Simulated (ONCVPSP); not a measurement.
# Se, ONCV: a sweep of the radius of the p waves, part 2 of 3

Aim: generate and test one potential in full, then change the radius of the p waves and see what happens to hardness, ghosts and transferability.

ONCVPSP 4.0.1; first potential PBEsol, scalar-relativistic. Step numbers count through all parts.

### Step 4. Logarithmic derivatives

Taken from the files of the generation run. The phase is arctan(r·R′/R) of the radial function R, unwrapped, with energies in Ha. A pole is an energy at which the radial function vanishes at the test radius. The pseudo phase is shifted by a multiple of π to meet the all-electron one at the reference energy. Levels narrower than the energy grid can be missing from the poles. The last column is the largest difference on the grid between −0.5 and +0.5 Ha.

| channel | radius (bohr) | reference (Ha) | poles AE | poles PS | window around the reference with phases within 0.05 rad (Ha) | largest difference near zero (rad) |
| --- | --- | --- | --- | --- | --- | --- |
| s | 0.96 | -0.99 | -7.01 | -7.01 | the whole range | 0.000 |
| p | 0.69 | -0.57 | 1.37 | 1.37 | the whole range | 0.000 |
| d | 1.02 | -2.34 | -1.24 | -1.24 | the whole range | 0.000 |

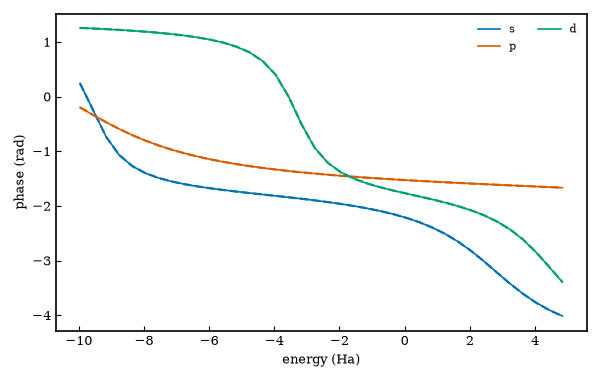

Phases by channel: all-electron solid, pseudo dashed.

### Step 5. Convergence and ghost test

From the same output: the cutoffs (Ha) at which the residual kinetic energy of the hardest occupied pseudo-wave falls to 1 and 0.1 mHa per electron are 112 Ha and 237 Ha.

The program's own ghost test: no bound ghost flagged; no localised positive-energy state flagged.

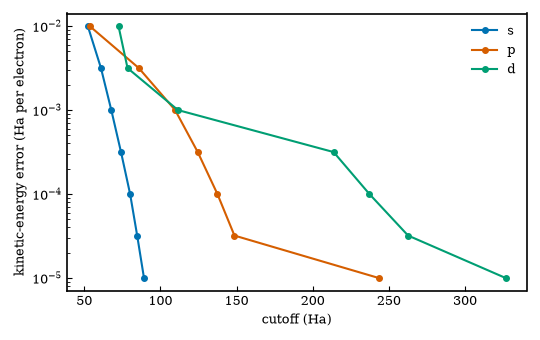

Convergence profile of the first projector's wave in each channel.

### Step 6. Changed: radius of the p waves (bohr) = 0.78

The input, Se.dat:

```
# ATOM AND REFERENCE CONFIGURATION
# atsym  z   nc   nv     iexc    psfile
  Se 34.00    3    5  -116133      upf
#
#   n    l    f
    1    0    2.00
    2    0    2.00
    2    1    6.00
    3    0    2.00
    3    1    6.00
    3    2   10.00
    4    0    2.00
    4    1    3.00
#
# PSEUDOPOTENTIAL AND OPTIMIZATION
# lmax
    2
#
#   l,   rc,      ep,       ncon, nbas, qcut
    0    0.95    0.00    3    7   14.20
    1    0.78    0.00    4    8   17.50
    2    1.00    0.00    4    8   12.70
#
# LOCAL POTENTIAL
# lloc, lpopt,  rc(5),   dvloc0
    4    3    0.65    2.00
#
# VANDERBILT-KLEINMAN-BYLANDER PROJECTORs
# l, nproj, debl
    0    2    1.70
    1    2    1.40
    2    2    3.70
#
# MODEL CORE CHARGE
# icmod, fcfact, rcfact
    1    0.15    0.00
#
# LOG DERIVATIVE ANALYSIS
# epsh1, epsh2, depsh
  -10.00    5.00    0.04
#
# OUTPUT GRID
# rlmax, drl
    6.00    0.01
#
# TEST CONFIGURATIONS
# ncnf
    4
# nvcnf
#   n    l    f
    5
    3    0    2.00
    3    1    6.00
    3    2   10.00
    4    0    2.00
    4    1    4.00
#
    5
    3    0    2.00
    3    1    6.00
    3    2   10.00
    4    0    2.00
    4    1    2.00
#
    5
    3    0    2.00
    3    1    6.00
    3    2   10.00
    4    0    2.00
    4    1    1.00
#
    5
    3    0    2.00
    3    1    6.00
    3    2    9.00
    4    0    2.00
    4    1    5.00
#
```

Command:

```
$ oncvpsp.x < Se.dat > Se.out
```

The output, Se.out (without the consistency checks and plot data):

```text
ONCVPSP  (Optimized Norm-Conservinng Vanderbilt PSeudopotential)
scalar-relativistic version 4.0.1

[... all-electron levels as in step 2 ...]

Begin loop to  construct optimized pseudo wave functions
and semi-local pseudopoentials for all angular momenta

Calculating optimized projector #   1

 for l=   0

    Fraction of norm inside rc  0.945555
    Optimizing pswf for qcut=  14.20 a_B^-1,  ecut= 100.84 Ha
    Residual kinetic energy error=  7.30D-07 Ha

    Energy error per electron        Cutoff
         Ha          eV             Ha
         0.01000     0.27211       52.36
         0.00100     0.02721       67.78
         0.00010     0.00272       80.13
         0.00001     0.00027       89.24

Calculating optimized projector #   2

 for l=   0

    Fraction of norm inside rc  0.068965
    Optimizing pswf for qcut=  14.20 a_B^-1,  ecut= 100.84 Ha
    Residual kinetic energy error=  4.41D-07 Ha

    Energy error per electron        Cutoff
         Ha          eV             Ha
         0.01000     0.27211       42.81
         0.00100     0.02721       63.14
         0.00010     0.00272       77.42
         0.00001     0.00027       88.14

Calculating optimized projector #   1

 for l=   1

    Fraction of norm inside rc  0.811707
    Optimizing pswf for qcut=  17.52 a_B^-1,  ecut= 153.39 Ha
    Residual kinetic energy error=  5.00D-07 Ha

    Energy error per electron        Cutoff
         Ha          eV             Ha
         0.01000     0.27211       55.03
         0.00100     0.02721       66.91
         0.00010     0.00272      105.30
         0.00001     0.00027      130.02

Calculating optimized projector #   2

 for l=   1

    Fraction of norm inside rc  0.034354
    Optimizing pswf for qcut=  17.52 a_B^-1,  ecut= 153.39 Ha
    Residual kinetic energy error=  2.36D-07 Ha

    Energy error per electron        Cutoff
         Ha          eV             Ha
         0.01000     0.27211       42.47
         0.00100     0.02721       56.75
         0.00010     0.00272       70.00
         0.00001     0.00027      120.86

   Wellstate for l =  2  n =  5
     eigenvalue =   1.3624
     asymptotic potential =   1.8624
     half-point radius =  3.2837

Calculating optimized projector #   1

 for l=   2

    Fraction of norm inside rc  0.883726
    Optimizing pswf for qcut=  12.71 a_B^-1,  ecut=  80.74 Ha
    Residual kinetic energy error=  2.19D-03 Ha

    Energy error per electron        Cutoff
         Ha          eV             Ha
         0.01000     0.27211       72.51
         0.00100     0.02721      111.54
         0.00010     0.00272      237.24
         0.00001     0.00027      326.66

Calculating optimized projector #   2

 for l=   2

    Fraction of norm inside rc  0.033204
    Optimizing pswf for qcut=  12.71 a_B^-1,  ecut=  80.74 Ha
    Residual kinetic energy error=  9.46D-04 Ha

    Energy error per electron        Cutoff
         Ha          eV             Ha
         0.01000     0.27211       65.71
         0.00100     0.02721       80.59
         0.00010     0.00272      174.97
         0.00001     0.00027      288.99

Construct Vanderbilt / Kleinmman-Bylander projectors

B matrix Hermiticity error, ll=   0
   1   2    1.7498E-03

  Orthonormal projector coefficients  2.0686E+01  3.7212E+00

B matrix Hermiticity error, ll=   1
   1   2    1.0623E-03

  Orthonormal projector coefficients  3.9867E+00 -6.9329E-01

B matrix Hermiticity error, ll=   2
   1   2   -4.8245E-04

  Orthonormal projector coefficients -1.4473E+01 -6.2014E+00

Model core correction analysis
  based on d2Exc/dn_idn_j

d2excae - all-electron derivatives

   -4.812359D-02   -4.540254D-02   -3.785385D-02   -2.626195D-03
   -1.709606D-03
   -4.545465D-02   -4.441659D-02   -3.723441D-02   -2.517336D-03
   -1.703252D-03
   -3.806151D-02   -3.740865D-02   -3.691891D-02   -2.303525D-03
   -1.489541D-03
   -3.235674D-03   -3.217496D-03   -3.055584D-03   -4.176320D-04
   -1.850716D-04
   -2.014167D-03   -2.056957D-03   -1.880633D-03   -2.300112D-04
   -1.246279D-04

d2excps - pseudofunction derivatives with no core correction

   -5.542434D-02   -4.825214D-02   -4.013670D-02   -3.941261D-03
   -2.254576D-03
   -4.830508D-02   -4.648733D-02   -4.059922D-02   -3.062857D-03
   -2.037385D-03
   -4.034418D-02   -4.077329D-02   -3.872394D-02   -2.103655D-03
   -1.480428D-03
   -4.551012D-03   -3.762874D-03   -2.855700D-03   -5.630719D-04
   -2.356276D-04
   -2.559182D-03   -2.391019D-03   -1.871514D-03   -2.805756D-04
   -1.509607D-04

rms 2nd derivative error    2.146027E-03

Polynomial model core charge

d2excps - pseudofunction derivatives with core correction

   -4.412922D-02   -4.321803D-02   -3.866918D-02   -2.631360D-03
   -1.825369D-03
   -4.326998D-02   -4.315079D-02   -3.937047D-02   -2.497204D-03
   -1.760396D-03
   -3.887649D-02   -3.954450D-02   -3.817471D-02   -1.943110D-03
   -1.380086D-03
   -3.240706D-03   -3.197188D-03   -2.695144D-03   -4.111036D-04
   -1.874573D-04
   -2.129862D-03   -2.114012D-03   -1.771166D-03   -2.324046D-04
   -1.280420D-04

rms 2nd derivative error    1.256197E-03

Pseudoatom total energy -362.565471

Diagnostic tests using Vanderbilt-Kleinman-Bylander pseudopotentials
  1 or more projectors used as specified by nproj input data

   l    rcore       rmatch      e in        delta e   norm test  slope test

   0   0.9526895   0.9816152  -8.2171844   0.0000286   1.0003597   1.0003384
   0   0.9526895   0.9816152  -0.9876930   0.0000404   1.0001057   1.0000756

   1   0.7820203   0.8057641  -5.9998370  -0.0001424   1.0003878   1.0004362
   1   0.7820203   0.8057641  -0.5666032   0.0000303   0.9999946   1.0001746

   2   1.0053869   1.0359126  -2.3376189  -0.0000262   1.0002539   1.0002893
   2   1.0053869   1.0359126   1.3623811   0.0000993   1.0004366   1.0004366

 Testing for bound ghosts
   n   l    E NL Schr. Eq   E Basis Diag.   E Cutoff

   1   0       -8.217156       -8.217155    209.50
   2   0       -0.987653       -0.836200    209.50

   2   1       -5.999979       -5.999699    495.59
   3   1       -0.566573        0.159049    495.59

   3   2       -2.337645       -2.337286    341.68

 Testing for highly-localized positive-energy ghosts
       l    <radius>/rc     E Basis Diag.   E Cutoff

Test configuration 0

   n   l     f        eae           eps        diff
   1   0  2.0000 -459.58638649
   2   0  2.0000  -59.40586824
   2   1  6.0000  -52.31271640
   3   0  2.0000   -8.21718438   -8.21715575    2.86D-05
   3   1  6.0000   -5.99983704   -5.99997945   -1.42D-04
   3   2 10.0000   -2.33761893   -2.33764517   -2.62D-05
   4   0  2.0000   -0.98769296   -0.98765256    4.04D-05
   4   1  3.0000   -0.56660317   -0.56657285    3.03D-05

    Total energies and differences
      AE_ref= -2.42790346D+03  AE_tst= -2.42790346D+03  dif=  0.00D+00
      PS_ref= -3.62565471D+02  PS_tst= -3.62565471D+02  dif=  6.37D-12
      PSP excitation error= -6.37D-12

Test configuration 1

   n   l     f        eae           eps        diff
   1   0  2.0000 -459.19527451
   2   0  2.0000  -59.01789627
   2   1  6.0000  -51.92432822
   3   0  2.0000   -7.83092369   -7.83067027    2.53D-04
   3   1  6.0000   -5.61365113   -5.61367659   -2.55D-05
   3   2 10.0000   -1.95211331   -1.95213547   -2.22D-05
   4   0  2.0000   -0.63547018   -0.63543114    3.90D-05
   4   1  4.0000   -0.23925070   -0.23923139    1.93D-05

    Total energies and differences
      AE_ref= -2.42790346D+03  AE_tst= -2.42830219D+03  dif= -3.99D-01
      PS_ref= -3.62565471D+02  PS_tst= -3.62964234D+02  dif= -3.99D-01
      PSP excitation error=  3.93D-05

Test configuration 2

   n   l     f        eae           eps        diff
   1   0  2.0000 -460.04667676
   2   0  2.0000  -59.85982785
   2   1  6.0000  -52.76748483
   3   0  2.0000   -8.66754969   -8.66806017   -5.10D-04
   3   1  6.0000   -6.45001095   -6.45044547   -4.35D-04
   3   2 10.0000   -2.78640926   -2.78645821   -4.89D-05
   4   0  2.0000   -1.38431836   -1.38430001    1.83D-05
   4   1  2.0000   -0.93678169   -0.93674824    3.34D-05

    Total energies and differences
      AE_ref= -2.42790346D+03  AE_tst= -2.42715497D+03  dif=  7.48D-01
      PS_ref= -3.62565471D+02  PS_tst= -3.61816893D+02  dif=  7.49D-01
      PSP excitation error= -8.53D-05

Test configuration 3

   n   l     f        eae           eps        diff
   1   0  2.0000 -460.56606640
   2   0  2.0000  -60.36920882
   2   1  6.0000  -53.27812439
   3   0  2.0000   -9.17108021   -9.17251071   -1.43D-03
   3   1  6.0000   -6.95320328   -6.95414539   -9.42D-04
   3   2 10.0000   -3.28741798   -3.28751564   -9.77D-05
   4   0  2.0000   -1.81430489   -1.81434908   -4.42D-05
   4   1  1.0000   -1.33956753   -1.33954947    1.81D-05

    Total energies and differences
      AE_ref= -2.42790346D+03  AE_tst= -2.42601934D+03  dif=  1.88D+00
      PS_ref= -3.62565471D+02  PS_tst= -3.60681118D+02  dif=  1.88D+00
      PSP excitation error= -2.33D-04

Test configuration 4

   n   l     f        eae           eps        diff
   1   0  2.0000 -459.71039237
   2   0  2.0000  -59.58947445
   2   1  6.0000  -52.49152219
   3   0  2.0000   -8.27452141   -8.26802165    6.50D-03
   3   1  6.0000   -6.04865419   -6.04094488    7.71D-03
   3   2  9.0000   -2.37545540   -2.35140011    2.41D-02
   4   0  2.0000   -0.71747773   -0.71763659   -1.59D-04
   4   1  5.0000   -0.28622426   -0.28615616    6.81D-05

    Total energies and differences
      AE_ref= -2.42790346D+03  AE_tst= -2.42640329D+03  dif=  1.50D+00
      PS_ref= -3.62565471D+02  PS_tst= -3.61075861D+02  dif=  1.49D+00
      PSP excitation error=  1.06D-02
```

It took 5 s on 1 thread, shared host.

The tests as a table, with energies relative to 3s2 3p6 3d10 4s2 4p3.

```csv
valence configuration,charge,ΔE all-electron (eV),error AE − PS (meV)
3s2 3p6 3d10 4s2 4p4,0,-10.850,+1.1
3s2 3p6 3d10 4s2 4p2,+2,20.368,-2.3
3s2 3p6 3d10 4s2 4p1,+3,51.270,-6.3
3s2 3p6 3d9 4s2 4p5,0,40.823,+288
```

Against the first potential, the loose cutoff stays at 112 Ha, the largest test error stays at +288 meV and there is no bound ghost.

(Continued in part 3 of 3.)
